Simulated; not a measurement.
# Relaxing random alloy of the zinc-blende AlAs-InAs line, x = 0.25 (64 atoms), part 2 of 3

How does random alloy of the zinc-blende AlAs-InAs line, x = 0.25 (64 atoms) relax, and what do bonds, charges and levels look like afterwards?

Kohn-Sham DFT, PBE, PAW (set soft_2), plane waves.

The cell: 24 Al, 32 As and 8 In. The host structure and its lattice constant were typed by rule, without a check against the phase diagram.

So far. Step 3 (Cell and atoms relaxed): The relaxation changed the energy by -41.7 meV/atom, and atoms moved by 0.11 Å r.m.s., 0.20 Å at most.

## 4. Local order after relaxation

Bonds before and after, by the cutoffs listed below:

```csv
pair,bonds before,bonds after,mean before (Å),mean after (Å),spread before (Å),spread after (Å)
As-Al,96,96,2.531,2.492,0.027,0.014
As-In,32,32,2.532,2.640,0.026,0.011
```

Density 4.14 g/cm³, 24.85 Å³ an atom.

g(r), total and by pair (bins of 0.2 Å):

```
r (Å)  total  As-As  As-Al  As-In  Al-Al  Al-In  In-In
 2.40   3.43   0.00   9.15   0.00   0.00   0.00   0.00
 2.60   2.78   0.00   3.62  11.40   0.00   0.00   0.00
 2.80   0.00   0.00   0.00   0.00   0.00   0.00   0.00
 3.00   0.00   0.00   0.00   0.00   0.00   0.00   0.00
 3.20   0.00   0.00   0.00   0.00   0.00   0.00   0.00
 3.40   0.00   0.00   0.00   0.00   0.00   0.00   0.00
 3.60   0.00   0.00   0.00   0.00   0.00   0.00   0.00
 3.80   0.06   0.25   0.00   0.00   0.00   0.00   0.00
 4.00   2.71   5.88   0.00   0.00   7.20   2.38   0.00
 4.20   3.85   6.41   0.00   0.00   7.17  10.61  15.60
 4.40   0.36   1.43   0.00   0.00   0.00   0.00   0.00
 4.60   0.40   0.00   0.91   0.46   0.00   0.00   0.00
 4.80   3.29   0.00   6.86   5.78   0.00   0.00   0.00
 5.00   1.35   0.00   2.34   3.80   0.00   0.00   0.00
 5.20   0.02   0.00   0.06   0.00   0.00   0.00   0.00
 5.40   0.00   0.00   0.00   0.00   0.00   0.00   0.00
 5.60   0.16   0.47   0.00   0.00   0.14   0.00   1.23
 5.80   1.18   1.92   0.00   0.00   2.87   2.74   2.33
 6.00   0.40   1.04   0.00   0.00   0.62   0.38   1.11
 6.20   0.83   0.07   1.82   1.07   0.00   0.00   0.00
 6.40   1.73   0.00   3.48   3.47   0.00   0.00   0.00
 6.60   0.38   0.00   0.59   1.27   0.00   0.00   0.00
 6.80   0.01   0.05   0.00   0.00   0.00   0.00   0.00
 7.00   1.53   3.58   0.00   0.00   2.73   2.50   1.19
 7.20   2.80   4.63   0.00   0.00   6.19   7.35   4.94
 7.40   0.97   1.02   1.37   1.25   0.04   0.43   0.00
 7.60   1.78   0.00   3.56   3.56   0.00   0.00   0.00
 7.80   0.30   0.00   0.58   0.70   0.00   0.00   0.00
```

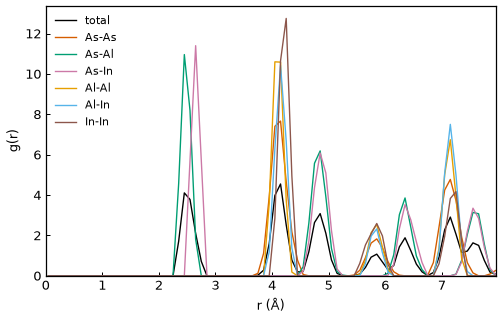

Pair distribution functions, lightly smoothed.

Bonds by pair of elements; cutoffs follow the first minimum of g(r), held within bounds set by covalent radii, and pairs that aren't listed don't count as bonded:

```csv
pair A-B,cutoff (Å),bonds,mean length (Å),spread (Å),shortest (Å),B about A,A about B
As-Al,2.93,96,2.49,0.014,2.45,3,4
As-In,3.08,32,2.64,0.011,2.62,1,4
```

How many atoms have how many bonded neighbours:

```csv
element,mean,4
Al,4,24
As,4,32
In,4,8
```

Bond angles, per cent of each kind in bins of 5°:

```csv
angle (°),As-Al-As,Al-As-Al,Al-As-In,As-In-As,In-As-In
100–105,2.8,0.0,5.9,0.0,28.6
105–110,47.2,38.2,72.1,56.2,71.4
110–115,50.0,58.2,22.1,43.8,0.0
115–120,0.0,3.6,0.0,0.0,0.0
```

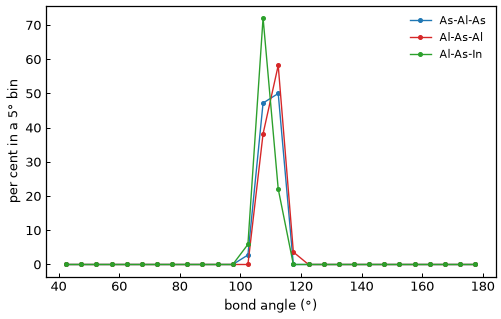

Distributions of the most common bond angles.

Bond angles (no mean is given where the spread exceeds 20°):

| angle | count | mean (°) | spread (°) |
| --- | --- | --- | --- |
| As-Al-As | 144 | 110 | 2.4 |
| Al-As-Al | 110 | 111 | 2 |
| Al-As-In | 68 | 108 | 2.3 |
| As-In-As | 48 | 110 | 2.1 |
| In-As-In | 14 | 106 | 1.6 |

Rings of the network by King's shortest-path rule, up to 12 atoms, one path for each pair of neighbours; H, halogens, alkali and alkaline-earth atoms are left out, and the last column divides by all other atoms, bonded or not:

```csv
ring size (atoms),rings,per network atom
6,128,2
```

With the cutoffs above, all Al atoms have 4, all As atoms have 4 and all In atoms have 4 bonded neighbours. The As-Al-As angle averages 110° with a spread of 2°. All rings counted have 6 atoms.

## 5. Single point at the relaxed geometry

One more single point at the end of the walk gives the fuller output and checks the residual forces.

Contents of input.yaml:

```yaml
crystal:
  lattice:
    - [11.67201, 6.0e-05, -0.0007]
    - [6.0e-05, 11.67425, 0.00103]
    - [-0.0007, 0.00103, 11.67238]
  atoms:
    - { symbol: Al, position: [0.00052, 0.00406, 0.99988] }
    - { symbol: As, position: [0.12669, 0.1254, 0.12329] }
    - { symbol: Al, position: [0.00258, 0.248, 0.24587] }
    - { symbol: As, position: [0.13285, 0.36686, 0.3669] }
    [... 54 atom lines left out ...]
    - { symbol: In, position: [0.50168, 0.75206, 0.75442] }
    - { symbol: As, position: [0.631, 0.88512, 0.88302] }
    - { symbol: Al, position: [0.7497, 0.49569, 0.75478] }
    - { symbol: As, position: [0.86741, 0.61689, 0.88564] }
    - { symbol: Al, position: [0.74555, 0.75469, 0.50034] }
    - { symbol: As, position: [0.86178, 0.87765, 0.62701] }
kpoints:
  mp_grid: { grid: [2, 2, 2] }
hamiltonian:
  xc: pbe
scf:
  occupations: { method: fermi_dirac, width: 0.1 }
output:
  forces: true
  stress: true
  populations: true
  dos:
    method: { smearing: { sigma: 0.08 } }
    de: 0.05
    projected: { site_lists: { Al: [Al], As: [As], In: [In] } }
  eigenvalues: true
  write_density: true
  write_potential: true
  volumetric_format: npy
```

Run with:

```sh
> dft run input.yaml --threads 6 --pin off --max-ram 102400MiB --backend cuda --events-out ev --progress --plain --runs-dir out
```

Numbers of over 12 decimals in the logs are rounded to 6 here.

The program printed:

```text
[...]
GPU FFT provider: cuFFT
GPU libraries: cuBLAS 13.8.2, cuFFT 12.4.0, cuSOLVER 12.3.4
Crystal: 64 atoms, lattice volume = 1590.501 Å³
Basis set: ecut = 420 eV, 31103 PW (Γ), exchange–correlation on 160×160×160 points (8 copies of the dense FFT grid, shifted against one another)
Bands: 394, of which v1, the nominal top of the filled ones, is band 328 counted from 1 (327 counted from 0)
Symmetry: 1 space group operations
[...]
k-points: 8
[...]
GPU buffer pool allocated for 512000 grid points (all kernels)
[...]
SCF iter   1: F=—  HF=-213105.752333 eV  |F-HF|=—  |Δ(HF+E_count)|=         —  Δρ=1.91e-3  dr2=1.28e-1  ethr=1.77e-3  ⟨swp⟩=6.5  Hψ=12261  notcnv=0  defer=1
[...]
SCF iter   8: F=-213105.708133 eV  HF=-213105.708133 eV  |F-HF|=4.91e-8  |Δ(HF+E_count)|=   4.93e-7  Δρ=1.61e-6  dr2=5.04e-8  ethr=1.52e-11  ⟨swp⟩=15.0  Hψ=29321  notcnv=0
SCF 1 converged in 8 iterations: F = -213105.708133 eV  dr2 = 5.04e-8
[...]
SCF converged after 8 iterations
Free energy (F): -213105.708133 eV
[...]
Internal energy: -213105.704391 eV  (E = F + TS)
E sigma→0 (E₀):  -213105.706262 eV
Entropy (-TS):   -0.003742 eV (-0.058 meV/atom)
Fermi energy:    7.007959 eV
[...]
--- Forces (eV/Å), atoms counted from 1 ---
  atom   1  Al    -0.00240653     0.00190397     0.00115288
  atom   2  As     0.00083309    -0.00070798     0.00180072
  atom   3  Al    -0.00226711    -0.00172357    -0.00199075
  atom   4  As     0.00078965     0.00097836     0.00169176
  atom   5  Al    -0.00105925    -0.00029031    -0.00212835
  atom   6  As     0.00251944     0.00000300     0.00101376
  atom   7  Al    -0.00101144    -0.00119098    -0.00081428
  atom   8  As     0.00188866    -0.00075892     0.00103649
  atom   9  In    -0.00232890     0.00131345    -0.00109594
  atom  10  As     0.00267292    -0.00019042    -0.00044370
  atom  11  Al    -0.00003462    -0.00126455     0.00170594
  atom  12  As     0.00129119     0.00410894    -0.00036860
  atom  13  Al     0.00077837     0.00146980    -0.00034482
  atom  14  As    -0.00027908    -0.00041181     0.00117322
[...]
atom  63  Al    -0.00508469     0.00220742    -0.00021350
  atom  64  As     0.00233640    -0.00078991    -0.00095821
  max |Σ_I F_I| component: 5.35e-6 eV/Å
--- Stress (GPa, compression-positive) ---
       -0.000832      -0.000141      -0.001846
       -0.000141       0.002114      -0.009007
       -0.001846      -0.009006       0.000030
  P = ⅓ Tr σ = 0.0004 GPa (0.004 kbar)
--- Band table (eV; the first three rows and the last of 8) ---
[...]
--- Löwdin populations: 64 sites ---
  site symbol       q [e]
     0     Al      2.6090
     1     As     15.3367
     2     Al      2.6098
[...]
63     As     15.2970
  spilling = 0.002338 (of n_electrons = 656.000000)
```

Wall time 12 s (1 × NVIDIA H100 80GB HBM3 with 6 threads of AMD EPYC 7R13 (Zen 3), shared host); peak memory 2.7 GiB.

That memory is the host's; the program planned up to 19.4 GiB on the GPU.

The run gave:

- free energy: -213105.7081 eV
- free energy per atom: -3329.7767 eV/atom
- SCF cycles: 8
- pressure: 0.0004373 GPa
- r.m.s. force component: 0.00187 eV/Å
- longest force: 0.00576 eV/Å
- Fermi energy: 7.008 eV
- gap (highest filled to lowest empty level): 1.094 eV
- spilling of the projection: 0.002338

Löwdin charges by element (they lack the spilled electrons, 0.024 e an atom on average):

```
element  coordination  atoms  mean charge (e)  spread   least    most
     Al           all     24            0.390  0.0028   0.386   0.396
     As           all     32           -0.318   0.018  -0.342  -0.278
     In           all      8            0.292  0.0029   0.287   0.296
```

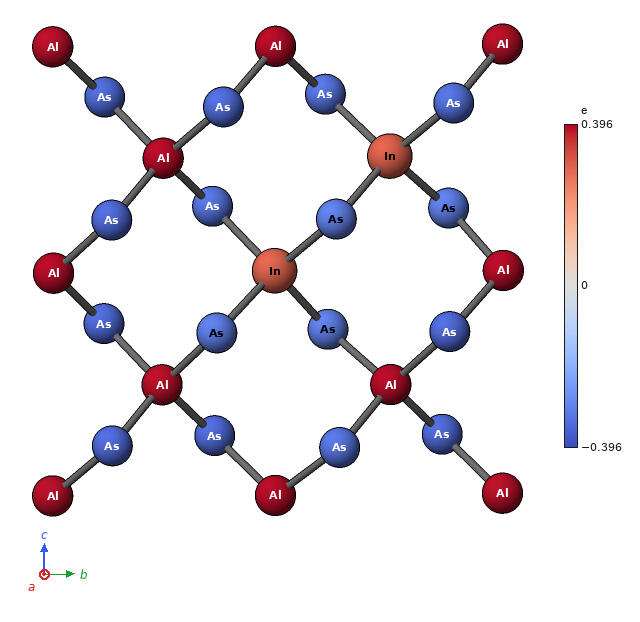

Atoms coloured by Löwdin charge. Drawn is a slice 5 Å thick, seen along the normal of the bc plane.

Charge against the make-up of the first shell:

| Al neighbours of As | atoms | mean charge (e) |
| --- | --- | --- |
| 1 | 3 | -0.279 |
| 2 | 5 | -0.299 |
| 3 | 13 | -0.318 |
| 4 | 11 | -0.337 |

States in the cell by windows of 1 eV, zero at the Fermi level; the larger projections on atomic orbitals stand beside the total:

| from (eV) | to (eV) | total | As p | Al p | Al s | In p | As s | In s |
| --- | --- | --- | --- | --- | --- | --- | --- | --- |
| -14 | -13 | 0.0 | 0.0 | 0.0 | 0.0 | 0.0 | 0.0 | 0.0 |
| -13 | -12 | 1.8 | 0.0 | 0.1 | 0.4 | 0.0 | 1.0 | 0.1 |
| -12 | -11 | 22.7 | 0.5 | 3.4 | 2.9 | 0.8 | 14.0 | 0.8 |
| -11 | -10 | 39.6 | 0.4 | 6.8 | 1.5 | 2.1 | 27.4 | 0.6 |
| -10 | -7 | 0.0 | 0.0 | 0.0 | 0.0 | 0.0 | 0.0 | 0.0 |
| -7 | -6 | 1.6 | 0.8 | 0.1 | 0.3 | 0.0 | 0.0 | 0.2 |
| -6 | -5 | 45.8 | 23.4 | 2.7 | 11.6 | 0.7 | 1.7 | 5.2 |
| -5 | -4 | 10.0 | 5.3 | 0.7 | 2.0 | 0.2 | 1.1 | 0.6 |
| -4 | -3 | 42.2 | 25.6 | 10.4 | 1.7 | 2.6 | 1.0 | 0.6 |
| -3 | -2 | 48.2 | 32.2 | 10.6 | 1.0 | 3.1 | 0.6 | 0.4 |
| -2 | -1 | 38.5 | 28.9 | 5.5 | 0.3 | 3.0 | 0.2 | 0.1 |
| -1 | 0 | 5.7 | 4.8 | 0.3 | 0.0 | 0.4 | 0.0 | 0.0 |
| 0 | 1 | 1.5 | 0.1 | 0.5 | 0.2 | 0.1 | 0.3 | 0.1 |
| 1 | 2 | 28.4 | 5.1 | 8.5 | 3.7 | 2.0 | 3.6 | 2.8 |
| 2 | 3 | 43.1 | 9.6 | 11.2 | 7.5 | 3.7 | 3.9 | 1.9 |

Between -26 and -14 eV lie 80 more states.

The stored curve holds about 336 of the 656 electrons; the rest, give or take the few that broadening carries across the Fermi level, lie in deeper levels below its range.

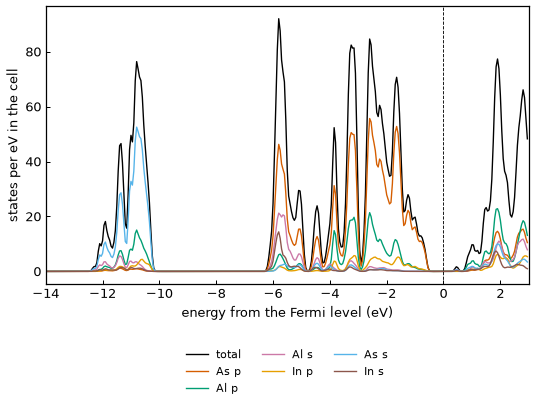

Total and projected density of states, with the broadening of the input.

The levels nearest the highest filled one (over half full), pooled over k-points and spins:

```
level less the highest filled one (eV)  occupation
                                -0.119        2.00
                               -0.0817        2.00
                               -0.0781        2.00
                               -0.0178        2.00
                               -0.0083        2.00
                                     0        2.00
                                  1.09       0.019
                                  1.45       0.001
                                  1.50           0
                                  1.52           0
                                  1.57           0
                                  1.61           0
```

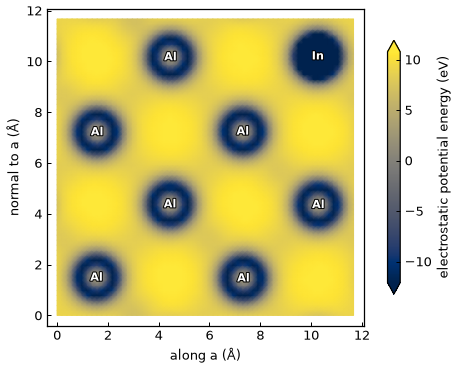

Electrostatic potential energy in the ac plane at fractional y = 0.003, with atoms of Al and In within 0.2 Å of it. With pseudopotentials it is smooth inside the atoms' cores, unlike the true potential. The map starts off the cell's origin, so that atoms lie inside it.

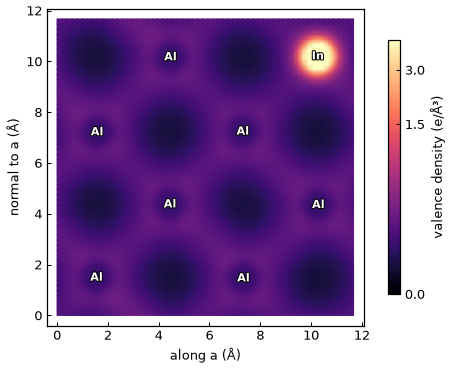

Valence density in the ac plane at fractional y = 0.003, with atoms of Al and In within 0.2 Å of it. It is the smooth field of the valence electrons, not physical close to the nuclei. The map starts off the cell's origin, so that atoms lie inside it. The colour scale is stretched toward low values.

Mean Löwdin charges: Al +0.39, As -0.32, In +0.29 e. Charges this small depend on the projection, at times even in sign. The charge on As changes by -0.019 e for each Al neighbour that takes the place of another kind, on average. The largest share in the top eV of filled states is As p (80 % of the projected weight), and in the lowest eV of empty states Al p (36 % of the projected weight).

A closer look about In57, one of the 8 In atoms: 8 atoms, nearest first, numbered in the order of the input, with positions taken from that point.

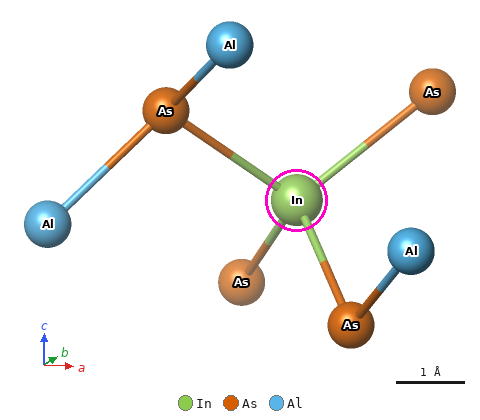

The atoms of the table, within 4.1 Å (arrows a, b, c point along x, y, z); some may hide others; the central atom is ringed.

| atom | x | y | z | distance (Å) | bonds | Löwdin charge (e) |
| --- | --- | --- | --- | --- | --- | --- |
| In57 | 0.00 | 0.00 | 0.00 | 0.00 | 4 | 0.29 |
| As36 | 1.45 | -1.60 | -1.48 | 2.62 | 4 | -0.30 |
| As58 | 1.61 | 1.49 | 1.47 | 2.64 | 4 | -0.30 |
| As22 | -1.43 | 1.49 | -1.66 | 2.64 | 4 | -0.30 |
| As16 | -1.53 | -1.50 | 1.55 | 2.64 | 4 | -0.32 |
| Al15 | -2.89 | -2.89 | 0.00 | 4.09 | 4 | 0.40 |
| Al47 | 2.90 | -2.92 | 0.02 | 4.12 | 4 | 0.39 |
| Al43 | 0.00 | -2.89 | 2.94 | 4.13 | 4 | 0.39 |

The column of bonds counts only the pairs As-Al within 2.93 Å, As-In within 3.08 Å; other neighbours, such as metal atoms beside each other in a compound, aren't counted, and periodic images can show an atom twice.

## 6. K-mesh 3×3×3

Large cells are often run on few k-points; this run checks whether the reference had enough.

Changes to input.yaml since step 5:

```diff
@@ -8,3 +8,3 @@
 kpoints:
-  mp_grid: { grid: [2, 2, 2] }
+  mp_grid: { grid: [3, 3, 3] }
 hamiltonian:
@@ -22,4 +22 @@
   eigenvalues: true
-  write_density: true
-  write_potential: true
-  volumetric_format: npy
```

The program printed:

```text
[...]
GPU FFT provider: cuFFT
GPU libraries: cuBLAS 13.8.2, cuFFT 12.4.0, cuSOLVER 12.3.4
Crystal: 64 atoms, lattice volume = 1590.501 Å³
Basis set: ecut = 420 eV, 31103 PW (Γ), exchange–correlation on 160×160×160 points (8 copies of the dense FFT grid, shifted against one another)
Bands: 394, of which v1, the nominal top of the filled ones, is band 328 counted from 1 (327 counted from 0)
Symmetry: 1 space group operations
[...]
k-points: 14 of 27 (time reversal used)
[...]
GPU buffer pool allocated for 512000 grid points (all kernels)
[...]
SCF iter   1: F=—  HF=-213105.834491 eV  |F-HF|=—  |Δ(HF+E_count)|=         —  Δρ=1.98e-3  dr2=1.36e-1  ethr=1.77e-3  ⟨swp⟩=6.6  Hψ=21347  notcnv=0  defer=1
[...]
SCF iter   7: F=—  HF=-213105.788529 eV  |F-HF|=—  |Δ(HF+E_count)|=   1.12e-5  Δρ=4.73e-6  dr2=4.80e-7  ethr=1.16e-9  ⟨swp⟩=2.0  Hψ=9585  notcnv=0  defer=8
SCF iter   8: F=-213105.788530 eV  HF=-213105.788530 eV  |F-HF|=5.23e-8  |Δ(HF+E_count)|=   5.40e-7  Δρ=1.67e-6  dr2=5.31e-8  ethr=1.52e-11  ⟨swp⟩=10.6  Hψ=27738  notcnv=0
SCF 1 converged in 8 iterations: F = -213105.788530 eV  dr2 = 5.31e-8
[...]
SCF converged after 8 iterations
Free energy (F): -213105.788530 eV
[...]
Internal energy: -213105.786718 eV  (E = F + TS)
E sigma→0 (E₀):  -213105.787624 eV
Entropy (-TS):   -0.001812 eV (-0.028 meV/atom)
Fermi energy:    7.048112 eV
[...]
Σ components = -213105.788530   (vs F -213105.788530, Δ=0.00e0)
--- Forces (eV/Å), atoms counted from 1 ---
  atom   1  Al    -0.00255501     0.00204717     0.00121710
  atom   2  As     0.00150678    -0.00077376     0.00107468
  atom   3  Al    -0.00237368    -0.00198049    -0.00176292
  atom   4  As     0.00061005     0.00111836     0.00156750
[...]
atom  64  As     0.00402483    -0.00036361    -0.00017135
  max |Σ_I F_I| component: 6.42e-6 eV/Å
--- Stress (GPa, compression-positive) ---
        0.013526      -0.000156      -0.001646
       -0.000156       0.016178      -0.008887
       -0.001646      -0.008887       0.014003
  P = ⅓ Tr σ = 0.0146 GPa (0.146 kbar)
--- Band table (eV; the first three rows and the last of 14) ---
[...]
--- Löwdin populations: 64 sites ---
  site symbol       q [e]
     0     Al      2.6100
     1     As     15.3357
     2     Al      2.6109
[...]
63     As     15.2959
  spilling = 0.002338 (of n_electrons = 656.000000)
```

The job ended after 24 s (1 × NVIDIA H100 80GB HBM3 with 6 threads; peak memory 2.7 GiB; 28 s of CPU time).

That memory is the host's; the program planned up to 30.5 GiB on the GPU.

Geometry and reference: those of the single point at the relaxed geometry.

Forces differ from those of the single point at the relaxed geometry by 0.52 meV/Å r.m.s.; the energy by -1.3 meV/atom. It took 24 s and 8 cycles; the reference's time can't be set against it, since the two runs asked for unlike analyses.

(Continued in part 3 of 3.)

[Logs are printed without paths, hosts, clocks, repeated set-up lines and the standing remarks that a program may print on its own settings, such as how far it seeks lower states.]

[Hosts, paths, dates, database ids (printed as entryN), source tags and the programs' standing remarks are cut or masked in the printed files.]
